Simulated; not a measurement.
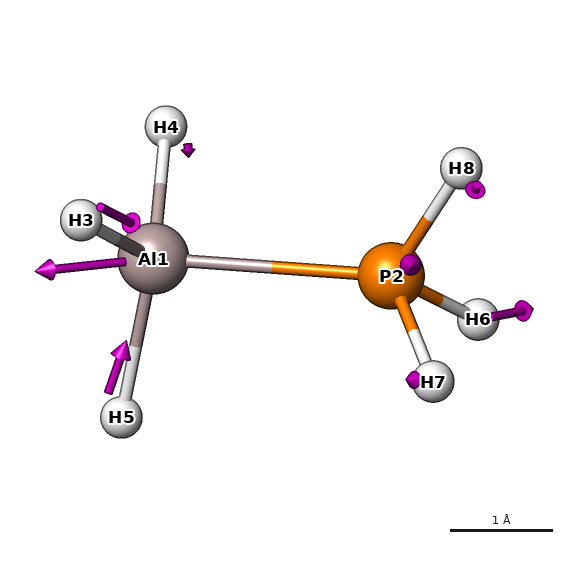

Arrows show the forces on the atoms, 0.5 Å of arrow for 1 eV/Å; forces under a tenth of the largest aren't drawn. Level of theory: ωB97M-V/def2-TZVPP.

**On which atom is the force largest, and how large is it?**

On Al1: 2.01 eV/Å.

**Which bond do the forces act along most?**

Al1–H3, now 1.765 Å: the forces pull its atoms together, so a first step downhill shortens it.

List the force components in the frame of the picture (x right, y up, z towards the viewer), in eV/Å.

```
atom     Fx     Fy     Fz
 Al1  −1.78  −0.19   0.92
  P2   0.12  −0.09   1.51
  H3   0.79  −0.41  −1.35
  H4   0.02  −0.28  −0.05
  H5   0.36   1.05   0.27
  H6   0.87   0.17  −1.14
  H7  −0.30   0.02   0.32
  H8  −0.10  −0.27  −0.47
```

The wB97M-V/def2-TZVPP run behind this (8 atoms in its input) took 3.4 s of wall time on 2 threads (processor not recorded). The program was a development build.
